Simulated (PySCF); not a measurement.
## Run report: BSiH4F, single-point calculation

System: BSiH4F.
Method: HF/6-31G*, RHF (PySCF 2.14.0).

The run did not end well. The geometry comes from this level: PBE0-D4/def2-TZVP.

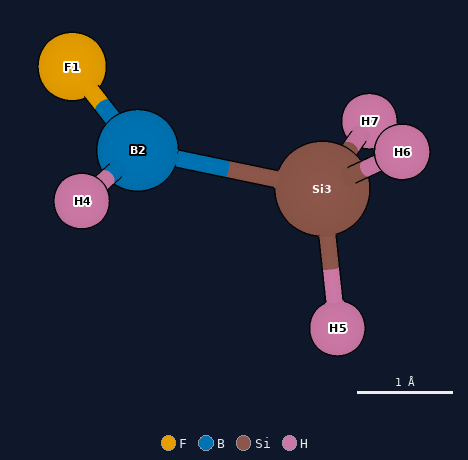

Figure 1. The structure as given in the input (ball-and-stick view, seen at a tilt; atoms are numbered from 1 in the order of the input).

### The input (input.py)
```python
# FB[SiH3]
from pyscf import gto, scf

mol = gto.M(
    atom=[
    ('F', (-1.379400, -1.601500, 0.571800)),
    ('B', (-0.186700, -1.168700, 0.204000)),
    ('Si', (0.146300, 0.805600, -0.161100)),
    ('H', (0.673400, -2.004900, 0.107300)),
    ('H', (0.733100, 0.954500, -1.522300)),
    ('H', (1.152900, 1.303800, 0.818800)),
    ('H', (-1.078400, 1.642900, -0.064200)),
],
    max_memory=40,
    basis='6-31g*',
    charge=0,
    verbose=3,
)

mf = scf.RHF(mol)
mf.conv_tol = 1e-08
mf.max_cycle = 60
mf.direct_scf_tol = 0.0001
mf.kernel()

e_final = mf.e_tot
print('E(%s) = %.9f' % ('HF', e_final))
```

Launched with:
```bash
OMP_NUM_THREADS=1 python input.py
```

### Log
```
SCF not converged.
SCF energy = -415.401887784519
E(HF) = -415.401887785
```

### Outcome

- outcome: not converged
- total energy: −415.401888 hartree
- basis functions: 54
- HOMO: −11.28 eV
- LUMO: 2.28 eV
- dipole moment: 0.58 D
- hardware: 1 thread of Arm Neoverse V1, 24 GiB of memory available, shared host
- wall time: 3.3 s
- peak memory: 0.1 GiB

### Diagnosis

The run did not converge. Its last values are not results.
